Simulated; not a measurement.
## Nudged elastic band, with input and output: FeSi16 (part 1 of 4)

FeSi16 (defect cell, 17 atoms in the cell), computed with DFT r2SCAN-D3(BJ), scalar-relativistic, plane waves, PAW, PAW set soft_1, spin-polarised.

The run did not end well. One setting was made poor on purpose. It belongs to a series of runs on one base structure; here: band between the two ends. Figures and captions count atoms from 1; the log counts them from 0 in places.

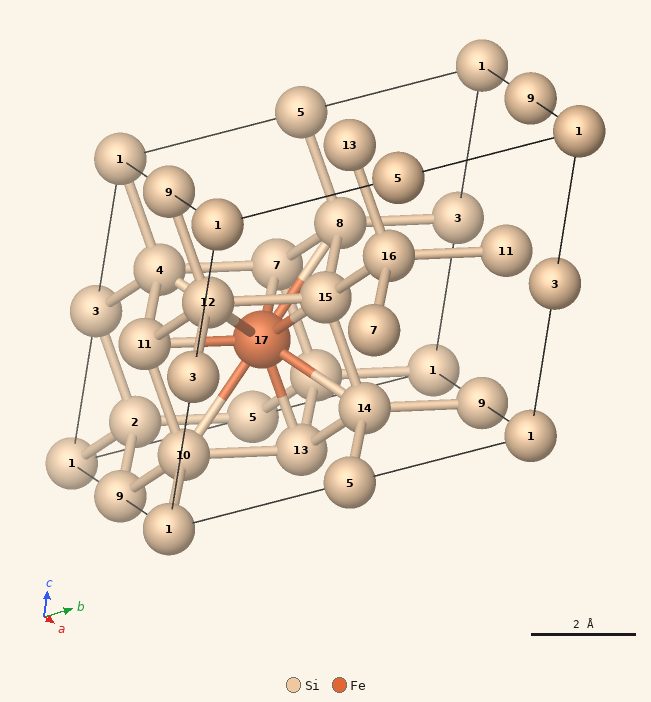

The structure as given in the input (ball-and-stick view of the cell of the calculation, seen slightly off an axis; atoms are numbered from 1 in the order of the input). An atom can appear more than once, as a periodic image.

Input file
```yaml
crystal:
  lattice:
    - [0.0, 5.43, 5.43]
    - [5.43, 0.0, 5.43]
    - [5.43, 5.43, 0.0]
  atoms:
    - { symbol: Si, position: [0.0, 0.0, 0.0] }
    - { symbol: Si, position: [0.125, 0.125, 0.125] }
    - { symbol: Si, position: [0.0, 0.0, 0.5] }
    - { symbol: Si, position: [0.125, 0.125, 0.625] }
    - { symbol: Si, position: [0.0, 0.5, 0.0] }
    - { symbol: Si, position: [0.125, 0.625, 0.125] }
    - { symbol: Si, position: [0.0, 0.5, 0.5] }
    - { symbol: Si, position: [0.125, 0.625, 0.625] }
    - { symbol: Si, position: [0.5, 0.0, 0.0] }
    - { symbol: Si, position: [0.625, 0.125, 0.125] }
    - { symbol: Si, position: [0.5, 0.0, 0.5] }
    - { symbol: Si, position: [0.625, 0.125, 0.625] }
    - { symbol: Si, position: [0.5, 0.5, 0.0] }
    - { symbol: Si, position: [0.625, 0.625, 0.125] }
    - { symbol: Si, position: [0.5, 0.5, 0.5] }
    - { symbol: Si, position: [0.625, 0.625, 0.625] }
    - { symbol: Fe, position: [0.3813081, 0.372232, 0.3749902], spin: 1.97 }
magnetization:
  spin_polarized: true
basis:
  ecutwfc: 500.0
kpoints:
  mp_grid: { grid: [2, 2, 2] }
hamiltonian:
  xc: r2scan
  dispersion: d3bj
  pseudopotentials: { kind: paw, paw: { folder: soft_1 } }
scf:
  occupations: { method: gaussian, width: 0.05 }
  lower_state_search: "off"
  max_iter: 66
neb:
  images: 3
  f_tol: 0.05
  max_iterations: 45
  order_check: false
  final_atoms:
    - { symbol: Si, position: [0.0, 0.0, 0.0] }
    - { symbol: Si, position: [0.125, 0.125, 0.125] }
    - { symbol: Si, position: [0.0, 0.0, 0.5] }
    - { symbol: Si, position: [0.125, 0.125, 0.625] }
    - { symbol: Si, position: [0.0, 0.5, 0.0] }
    - { symbol: Si, position: [0.125, 0.625, 0.125] }
    - { symbol: Si, position: [0.0, 0.5, 0.5] }
    - { symbol: Si, position: [0.125, 0.625, 0.625] }
    - { symbol: Si, position: [0.5, 0.0, 0.0] }
    - { symbol: Si, position: [0.625, 0.125, 0.125] }
    - { symbol: Si, position: [0.5, 0.0, 0.5] }
    - { symbol: Si, position: [0.625, 0.125, 0.625] }
    - { symbol: Si, position: [0.5, 0.5, 0.0] }
    - { symbol: Si, position: [0.625, 0.625, 0.125] }
    - { symbol: Si, position: [0.5, 0.5, 0.5] }
    - { symbol: Si, position: [0.625, 0.625, 0.625] }
    - { symbol: Fe, position: [0.256728532, 0.2519460341, 0.2552490283] }
```

Hardware: 4 threads of Intel Xeon (Granite Rapids), 32 GiB of memory available, shared host.

Launch command:
```bash
dft run input.yaml --threads 4 --pin off --max-ram 10240MiB --backend cpu --events-out ev --progress --plain --runs-dir out
```

Log
```
Warning: neb: disabling space-group detection — the band's intermediate images generally break the endpoint symmetry, so no spatial operation reduces the k-mesh or symmetrises the density, except that a semilocal band can use its path's symmetry ahead of convergence; time reversal is kept, so that k and −k are solved as one point where they differ and the mesh holds both, and exact exchange and, on two spinor components, a DFT+U term hold to it where the run has them: on two components no moment then forms, and a state that bears one, which a typed moment (crystal.atoms[].spin; refused beside efield: under a hybrid functional) reaches, can lie lower, under hf by electronvolts; crystal.symmetry.detect: false (a key that needs symmetry detection or time reversal refuses this as the deck is read) with time_reversal: false beside it drops time reversal too
Warning: the engine holds no damping parameters fitted to this dispersion correction and functional, so the run takes those fitted to r2scan beside the three-body term, which d3bj leaves out (hamiltonian.dispersion, under Limitations)
Engine: dft, x86_64-unknown-linux-gnu
Pseudopotentials: kind: paw
Pseudopotential: Si, paw, valence charge 4, recommended cutoff 500 eV (meta_gga), [file]
Pseudopotential: Fe, paw, valence charge 16, recommended cutoff 500 eV (meta_gga), [file]
Functional definition: r2SCAN
  parameter k0 = 0.174
  parameter k1 = 0.065
  parameter a1 = 4.9479
  exchange = r2scan_x(k0 = k0, k1 = k1, a1 = a1)
  correlation = r2scan_c
parallel-image band execution: 3 concurrent image workers
NEB image 0
Crystal: 17 atoms, lattice volume = 320.206 Å³
Basis set: ecut = 500 eV, 8099 PW (Γ), exchange–correlation on 240×240×240 points (64 copies of the dense FFT grid, shifted against one another)
Bands: 58, of which v1, the nominal top of the filled ones, is band 40 counted from 1 (39 counted from 0)
Symmetry: 1 space group operations
k-points: 8
Non-local potential: Si, projectors of the file, l = 0: 2, l = 1: 2, l = 2: 1
Non-local potential: Fe, projectors of the file, l = 0: 3, l = 1: 2, l = 2: 3, l = 3: 1
PAW form: soft (Blöchl's): semilocal exchange-correlation on the pseudo side does not see the compensation charge
PAW frozen core: Si, regenerated for the run's functional (the file was generated under x = pbe(κ = 0.804, μ = 0.2195149727645171), c = pbe(β = 0.06672455060314922))
PAW frozen core: Fe, regenerated for the run's functional (the file was generated under x = pbe(κ = 0.804, μ = 0.2195149727645171), c = pbe(β = 0.06672455060314922))
PAW one-centre angular grid: Si, 302 points (default); XC on 160 Gauss nodes
PAW one-centre angular grid: Fe, 590 points (default); XC on 160 Gauss nodes
Initial density: superposition of atomic densities (chi_scale 0.1, normalization cell)
Starting moments: Σ|m| = 1.97 μB on 1 of 17 sites
Initial wavefunctions: pseudopotential atomic-orbital guess
Functional: x = r2scan, c = r2scan; τ floored in thin density (d = 2e-4 eV/Å³)
```

The r2SCAN-D3(BJ) path search behind this (17 atoms in its input) lasted 24 min of wall time on 4 threads of Intel Xeon 6975P-C (Granite Rapids). The machine was shared with other jobs. The program was a development build.
